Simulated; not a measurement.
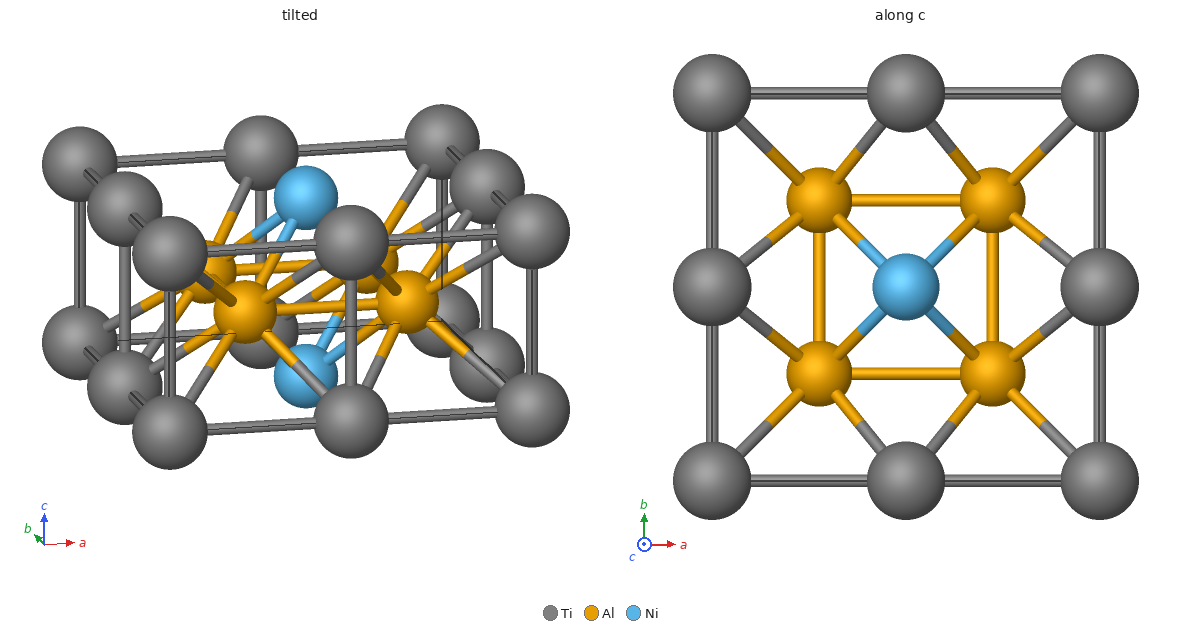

View slightly off an axis and along the c axis, drawn as a ball-and-stick model. Atoms at the boundary of the conventional unit cell (the box) are drawn once for each face, edge or corner they touch. Cell: a = 6.28 Å, b = 6.28 Å, c = 3.09 Å, α = 90.00°, β = 90.00°, γ = 90.00°.

It goes back to a structure type filled with these elements by a generator (whether the compound takes this form wasn't checked). Earlier steps of the study, as a rule a relaxation of our own, may have changed the cell and positions, so they can lie some per cent off the listed ones. The program was used for an electronic-structure calculation on it.

### What can be read from this drawing?

The material is Ti₃Al₄Ni. Space group P4/mmm (No. 123), lattice primitive tetragonal. Cell content: 3 Ti, 4 Al, 1 Ni, that is 1 formula unit.

The numbers come from DFT r2SCAN, scalar-relativistic, plane waves, PAW, using a basis cut at 500 eV, k-grid 6×6×12, Gaussian smearing of 0.1 eV, no spin polarisation (a spin-restricted run, not always the ground state).

### Is it conducting or gapped at this level?

A metal: bands cross the Fermi level.

### How are the electrons shared out in a Bader analysis?

Ti +0.77 to +0.80 e; Al -0.10 e; Ni -1.97 e.

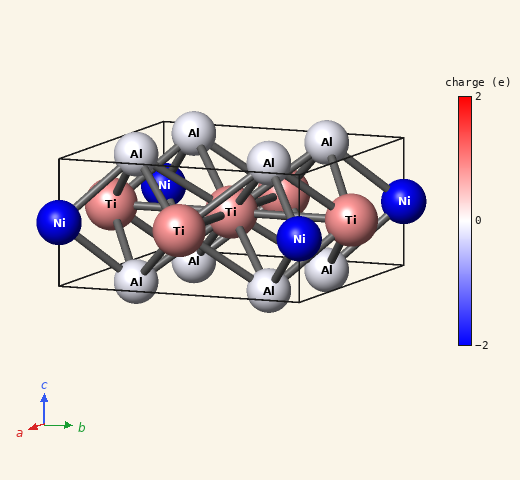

The atoms coloured by those charges. The run's cell of 8 atoms is drawn, so axes and origin can differ from the first picture.

### Is this the optimised geometry for these settings?

No. The largest force is 0.12 eV/Å, on Al. The pressure is -2.2 GPa, so the cell would contract.

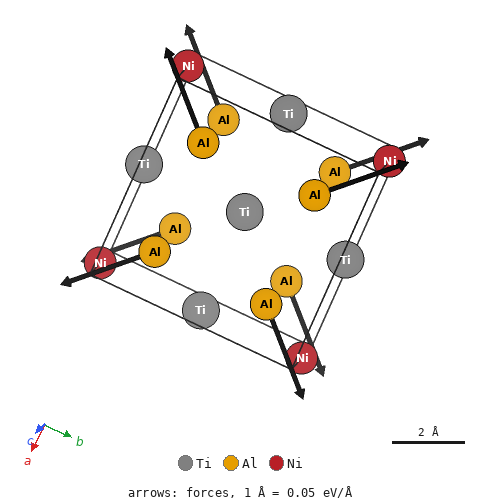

The forces as arrows. The run's cell of 8 atoms is drawn, so axes and origin can differ from the first picture.

Run time: the r2SCAN single point behind this (8 atoms in its input) took 68 s of wall time on 4 threads of Arm Neoverse V1, with a peak memory of 1.1 GiB. Command: `dft run input.yaml --threads 4 --pin off --max-ram 8192MiB --backend cpu --events-out ev --progress --plain --runs-dir out`. The host was shared, and the program was a development build.
